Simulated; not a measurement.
# The potential across C/Co(0001)

A slab of C/Co(0001) between vacuum on both sides (PBE, 6 × 6 k-points in the plane). The curve is the electrostatic potential energy of an electron, averaged over planes parallel to the surface; zero is the Fermi level.

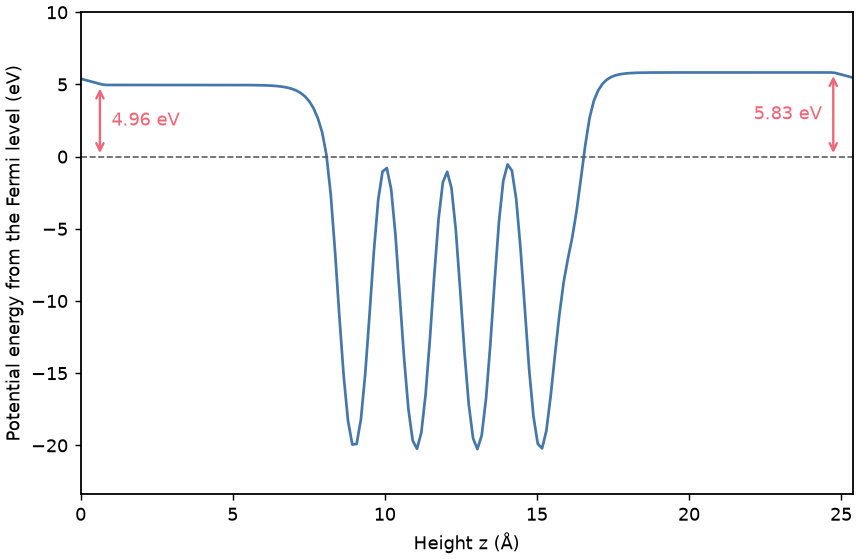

Away from the slab the potential is flat, and its height above the Fermi level is the work function: 5.83 eV on the upper face and 4.96 eV on the lower one. The difference of 0.87 eV is the step that the slab's dipole makes between its two sides. The kink at the cell's edge is the counter-step of the dipole correction. There is one C atom to 10.9 Å² of surface. C sits on the upper face alone, in fcc hollows; whether it would rather sit elsewhere isn't told here. The lower face is bare. Near the atoms the curve depends on how their cores are smoothed; only its flat parts count here. With so few layers the work function can still change by about a tenth of an eV as the slab grows.

Values given without a source come from calculations.

Run time: 20 min on 4 threads of Arm Neoverse V1, shared host (relaxation of atoms and DOS, PBE, spin-polarised, Co8C, 18 atoms, k-mesh 6×6×1, cutoff 420 eV).
